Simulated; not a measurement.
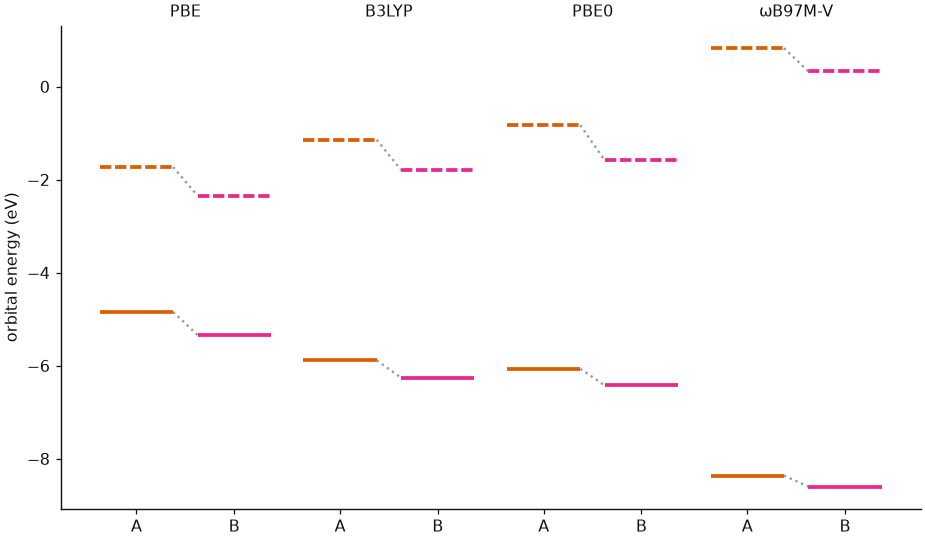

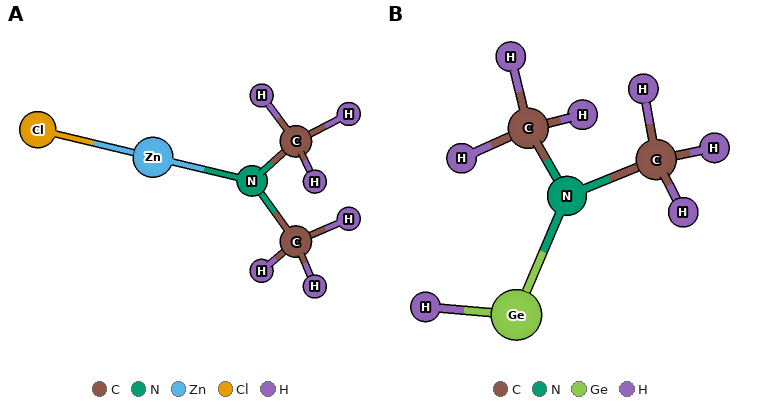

One change: A, C₂H₆ClNZn (SMILES C[N](C)[Zn][Cl]), becomes B, C₂H₇GeN (SMILES C[N](C)[GeH]). ZnCl (bound through Zn) on N is replaced by GeH. HOMO (solid) and LUMO (dashed) computed in def2-TZVPP at PBE0-D4/def2-TZVP geometries, both minima by their frequencies, gas phase. Empty levels above zero depend strongly on the basis.

### What does the change do to HOMO and LUMO?

PBE: the HOMO falls by 0.49 eV, the LUMO falls by 0.62 eV, and the separation goes from 3.12 to 2.99 eV. B3LYP: the HOMO falls by 0.37 eV, the LUMO falls by 0.65 eV, and the separation goes from 4.74 to 4.46 eV. PBE0: the HOMO falls by 0.36 eV, the LUMO falls by 0.76 eV, and the separation goes from 5.24 to 4.84 eV. ωB97M-V: the HOMO falls by 0.24 eV, the LUMO falls by 0.50 eV, and the separation goes from 9.19 to 8.93 eV.

### Do the functionals agree on the effect?

They agree on the direction for both levels; the HOMO shift lies between −0.49 and −0.24 eV and the LUMO shift between −0.76 and −0.50 eV, while the separations themselves differ by up to 6.1 eV between functionals.

Note: one conformer of each flexible molecule.
